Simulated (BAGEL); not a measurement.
# BGeNH6 (SMILES B[NH][GeH3]), step by step

We compute the energy (HF/def2-SV(P)), then a single-point energy (NEVPT2(2,2)/def2-SV(P)), then a single-point energy (CASPT2(2,2)/def2-SV(P)) of BGeNH6. 

The calculation is run with BAGEL 1.2.2.

2 further runs of the same task are left out: 2 set aside as unsound or not needed.

## (1) The system as given

BGeNH6 has 9 atoms, charge 0, and is taken as a singlet. SMILES: `B[NH][GeH3]`. The Ge3–H8 distance was set to 2.065 Å, away from the relaxed value.

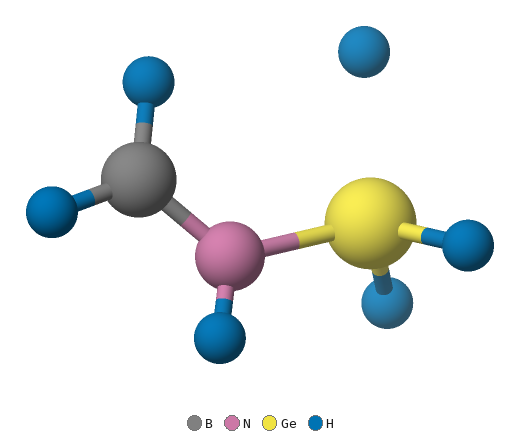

The structure, seen from a chosen angle (boron grey, nitrogen pink, germanium yellow, hydrogen blue).

## (2) A single-point energy at HF/def2-SV(P) (density fitting with svp-jkfit) (run 1)

The input, calc.json:

```json
{ "bagel": [

{
  "title": "molecule",
  "basis": "def2-sv_p_.json",
  "df_basis": "svp-jkfit",
  "geometry": [
    { "atom": "B", "xyz": [    -1.28764237,     2.01886812,    -1.74647544 ] },
    { "atom": "N", "xyz": [     0.31994764,     2.12771634,     0.33260125 ] },
    { "atom": "Ge", "xyz": [     1.62102408,    -0.60955195,     2.08872373 ] },
    { "atom": "H", "xyz": [    -1.93751919,    -0.00351678,    -2.53656993 ] },
    { "atom": "H", "xyz": [    -1.99647864,     3.94166445,    -2.71382624 ] },
    { "atom": "H", "xyz": [     0.84377972,     3.84982376,     0.96603744 ] },
    { "atom": "H", "xyz": [     4.52439930,    -0.52149071,     1.97212763 ] },
    { "atom": "H", "xyz": [     0.21712953,    -3.80817609,     0.34884344 ] },
    { "atom": "H", "xyz": [     0.77461575,    -0.44816934,     4.86492038 ] }
  ]
},

{ "title": "hf" },

{ "title": "print", "file": "orbitals.molden", "orbitals": true }

]}
```

The basis set def2-SV(P) is read from a file made from the Basis Set Exchange's data (not shown).

Command:

```
$ BAGEL_NUM_THREADS=1 BAGEL calc.json > calc.out
```

The program printed:

```text
* using 1 threads per process

  ===============================================================
  ===============================================================

  *** Geometry ***

  { "atom" : "B", "xyz" : [     -1.287642,      2.018868,     -1.746475 ] },
  { "atom" : "N", "xyz" : [      0.319948,      2.127716,      0.332601 ] },
  { "atom" : "Ge", "xyz" : [      1.621024,     -0.609552,      2.088724 ] },
  { "atom" : "H", "xyz" : [     -1.937519,     -0.003517,     -2.536570 ] },
  { "atom" : "H", "xyz" : [     -1.996479,      3.941664,     -2.713826 ] },
  { "atom" : "H", "xyz" : [      0.843780,      3.849824,      0.966037 ] },
  { "atom" : "H", "xyz" : [      4.524399,     -0.521491,      1.972128 ] },
  { "atom" : "H", "xyz" : [      0.217130,     -3.808176,      0.348843 ] },
  { "atom" : "H", "xyz" : [      0.774616,     -0.448169,      4.864920 ] },

  Number of auxiliary basis functions:      526

  Since a DF basis is specified, we compute 2- and 3-index integrals:
    o Being stored without compression. Storage requirement is 0.022 GB

  Number of basis functions:       72
  Number of electrons      :       50

    * METHOD: MOLECULE                             0.56

  *** RHF ***

  === Nuclear Repulsion ===
   174.3285571854

      * DIIS with orbital gradients will be used.

  === RHF iteration (def2-sv_p_.json) ===
      0      -2157.48665131          0.01825795           0.14
      1      -2157.58657997          0.01164220           0.12
      2      -2157.63187996          0.00155180           0.12
      3      -2157.63328525          0.00032774           0.12
      4      -2157.63333492          0.00005517           0.13
      5      -2157.63333792          0.00001335           0.12
      6      -2157.63333812          0.00000491           0.12
      7      -2157.63333814          0.00000229           0.13
      8      -2157.63333814          0.00000065           0.12
      9      -2157.63333814          0.00000019           0.12
     10      -2157.63333814          0.00000005           0.12
     11      -2157.63333814          0.00000001           0.12
     12      -2157.63333814          0.00000000           0.13
    * SCF iteration converged.

    * Permanent dipole moment:
           (   -0.491107,    -0.403766,    -0.626275) a.u.

    * METHOD: HF                                   2.08

    * METHOD: PRINT                                0.02

  ===============================================================
```

Wall time 2.9 s (1 thread of Intel Xeon Platinum 8259CL at 2.50GHz (Skylake/Cascade Lake), shared host); peak memory 0.15 GiB.

## (3) The energy at NEVPT2(2,2)/def2-SV(P) (density fitting with svp-jkfit) (run 2)

The input, input.json:

```json
{ "bagel" : [

{
  "title" : "molecule",
  "basis" : "def2-sv_p_.json",
  "df_basis" : "svp-jkfit",
  "geometry" : [
    { "atom" : "B", "xyz" : [ -1.28764237,  2.01886812, -1.74647544 ] },
    { "atom" : "N", "xyz" : [  0.31994764,  2.12771634,  0.33260125 ] },
    { "atom" : "Ge", "xyz" : [  1.62102408, -0.60955195,  2.08872373 ] },
    { "atom" : "H", "xyz" : [ -1.93751919, -0.00351678, -2.53656993 ] },
    { "atom" : "H", "xyz" : [ -1.99647864,  3.94166445, -2.71382624 ] },
    { "atom" : "H", "xyz" : [  0.84377972,  3.84982376,  0.96603744 ] },
    { "atom" : "H", "xyz" : [  4.52439930, -0.52149071,  1.97212763 ] },
    { "atom" : "H", "xyz" : [  0.21712953, -3.80817609,  0.34884344 ] },
    { "atom" : "H", "xyz" : [  0.77461575, -0.44816934,  4.86492038 ] }
  ]
},
{
  "title" : "hf"
},
{
  "title" : "casscf",
  "nstate" : 1,
  "nact" : 2,
  "nclosed" : 24,
  "active" : [25, 26],
  "maxiter" : 200,
  "natocc" : true
},
{
  "title" : "nevpt2",
  "nstate" : 1,
  "nact" : 2,
  "nclosed" : 24,
  "active" : [25, 26],
  "maxiter" : 200,
  "natocc" : true,
  "ncore" : 11
},
{
  "title" : "print",
  "file" : "orbitals.molden",
  "orbitals" : true
}

]}
```

The basis set def2-SV(P) is read from a file made from the Basis Set Exchange's data (not shown).

Command:

```
$ BAGEL_NUM_THREADS=1 BAGEL input.json > input.out
```

The program printed:

```text
* using 1 threads per process

  ===============================================================
  ===============================================================

  *** Geometry ***

  { "atom" : "B", "xyz" : [     -1.287642,      2.018868,     -1.746475 ] },
  { "atom" : "N", "xyz" : [      0.319948,      2.127716,      0.332601 ] },
  { "atom" : "Ge", "xyz" : [      1.621024,     -0.609552,      2.088724 ] },
[... 5 lines of this table left out ...]
  { "atom" : "H", "xyz" : [      0.774616,     -0.448169,      4.864920 ] },

  Number of auxiliary basis functions:      526

  Since a DF basis is specified, we compute 2- and 3-index integrals:
    o Being stored without compression. Storage requirement is 0.022 GB

[... 18 lines left out ...]
    * SCF iteration converged.
[... 1 line left out ...]
    * Permanent dipole moment:
[... 27 lines left out ...]
    * Second-order optimization converged. *
[... 1 line left out ...]
     guess   0:   closed 1.                   open ..

  === FCI iteration ===

      0  0     -2157.63247643     6.93e-02      0.00
      1  0     -2157.66005583     3.50e-04      0.00
      2  0 *   -2157.66005684     3.51e-16      0.00

     * ci vector, state   0, <S^2> = 0.0000
       2.     0.9807964100
       .2    -0.1950343613

    * METHOD: CASSCF                               6.38

    * freezing 11 orbitals

  === DF-NEVPT2 calculation ===

    * 3-index integral transformation done
    * assembly done

      NEVPT2 correlation energy:   -0.4350594158      0.22

          (+0)     -0.4089863796
          (+0)'    -0.0044059380
          (+1)     -0.0065005738
          (+1)'    -0.0000000000
          (+2)     -0.0002491624
          (-1)     -0.0125895557
          (-1)'     0.0000000000
          (-2)     -0.0023278062

      NEVPT2 total energy:       -2158.0951162538

    * METHOD: NEVPT2                               0.44

    * METHOD: PRINT                                0.02

  ===============================================================
```

Run time: 9.6 s. Hardware: 1 thread of Intel Xeon Platinum 8259CL at 2.50GHz (Skylake/Cascade Lake), shared host; peak memory 0.15 GiB.

## (4) The energy at CASPT2(2,2)/def2-SV(P) (density fitting with svp-jkfit) (run 3)

The input, input.json:

```json
{ "bagel": [

{
  "title": "molecule",
  "basis": "def2-sv_p_.json",
  "df_basis": "svp-jkfit",
  "geometry": [
    { "atom": "B", "xyz": [ -1.28764237,  2.01886812, -1.74647544 ] },
    { "atom": "N", "xyz": [  0.31994764,  2.12771634,  0.33260125 ] },
    { "atom": "Ge", "xyz": [  1.62102408, -0.60955195,  2.08872373 ] },
    { "atom": "H", "xyz": [ -1.93751919, -0.00351678, -2.53656993 ] },
    { "atom": "H", "xyz": [ -1.99647864,  3.94166445, -2.71382624 ] },
    { "atom": "H", "xyz": [  0.84377972,  3.84982376,  0.96603744 ] },
    { "atom": "H", "xyz": [  4.52439930, -0.52149071,  1.97212763 ] },
    { "atom": "H", "xyz": [  0.21712953, -3.80817609,  0.34884344 ] },
    { "atom": "H", "xyz": [  0.77461575, -0.44816934,  4.86492038 ] }
  ]
},
{
  "title": "hf"
},
{
  "title": "casscf",
  "nstate": 1,
  "nact": 2,
  "nclosed": 24,
  "active": [25, 26],
  "maxiter": 200,
  "natocc": true
},
{
  "title": "print",
  "file": "orbitals.molden",
  "orbitals": true
},
{
  "title": "smith",
  "method": "caspt2",
  "ms": true,
  "xms": true,
  "sssr": true,
  "shift": 0.2,
  "shift_imag": true,
  "ncore": 11
}

]}
```

The basis set def2-SV(P) is read from a file made from the Basis Set Exchange's data (not shown).

Command:

```
$ BAGEL_NUM_THREADS=1 BAGEL input.json > input.out
```

The program printed:

```text
* using 1 threads per process

  ===============================================================
  ===============================================================

  *** Geometry ***

  { "atom" : "B", "xyz" : [     -1.287642,      2.018868,     -1.746475 ] },
  { "atom" : "N", "xyz" : [      0.319948,      2.127716,      0.332601 ] },
  { "atom" : "Ge", "xyz" : [      1.621024,     -0.609552,      2.088724 ] },
[... 5 lines of this table left out ...]
  { "atom" : "H", "xyz" : [      0.774616,     -0.448169,      4.864920 ] },

  Number of auxiliary basis functions:      526

  Since a DF basis is specified, we compute 2- and 3-index integrals:
    o Being stored without compression. Storage requirement is 0.022 GB

[... 18 lines left out ...]
    * SCF iteration converged.
[... 1 line left out ...]
    * Permanent dipole moment:
[... 27 lines left out ...]
    * Second-order optimization converged. *
[... 9 lines left out ...]
     * ci vector, state   0, <S^2> = 0.0000
[... 16 lines left out ...]
    * Zeroth order energy : state  0       -0.7724068940
[... 4 lines left out ...]
       #      aibj      arbs      arbi      airj      risj      airs      arst      rist         Etot      error   time
[... 2 lines left out ...]
       0  -0.40769  -0.00300  -0.01291  -0.00697  -0.00036  -0.00396  -0.00000  -0.00000   -0.4348756  0.0007550   0.13
       1  -0.40776  -0.00302  -0.01293  -0.00706  -0.00038  -0.00402   0.00000  -0.00000   -0.4351836  0.0001231   0.10
       2  -0.40777  -0.00302  -0.01294  -0.00706  -0.00038  -0.00402  -0.00000  -0.00000   -0.4351911  0.0000234   0.10
       3  -0.40777  -0.00302  -0.01294  -0.00706  -0.00038  -0.00402   0.00000  -0.00000   -0.4351913  0.0000043   0.11
       4  -0.40777  -0.00302  -0.01294  -0.00706  -0.00038  -0.00402   0.00000  -0.00000   -0.4351913  0.0000006   0.12

      ------------------------------------------------------------------------------------------------------------------

    * CASPT2 energy : state  0    -2158.0973347001
        w/o shift correction      -2158.0952481648
        reference weight              0.8835065250

    * METHOD: SMITH                                0.88

  ===============================================================
```

Wall time 11 s (1 thread of Intel Xeon Platinum 8259CL at 2.50GHz (Skylake/Cascade Lake), shared host); peak memory 0.15 GiB.

## (5) Results

```
                                   quantity           value
         run 1, HF/def2-SV(P): total energy  -2157.63334 Eh
        run 1, HF/def2-SV(P): dipole moment          2.27 D
          run 1, HF/def2-SV(P): HOMO energy       -11.11 eV
          run 1, HF/def2-SV(P): LUMO energy         2.60 eV
        run 1, HF/def2-SV(P): HOMO–LUMO gap        13.71 eV
run 2, NEVPT2(2,2)/def2-SV(P): total energy  -2158.09512 Eh
run 3, CASPT2(2,2)/def2-SV(P): total energy  -2158.09733 Eh
```
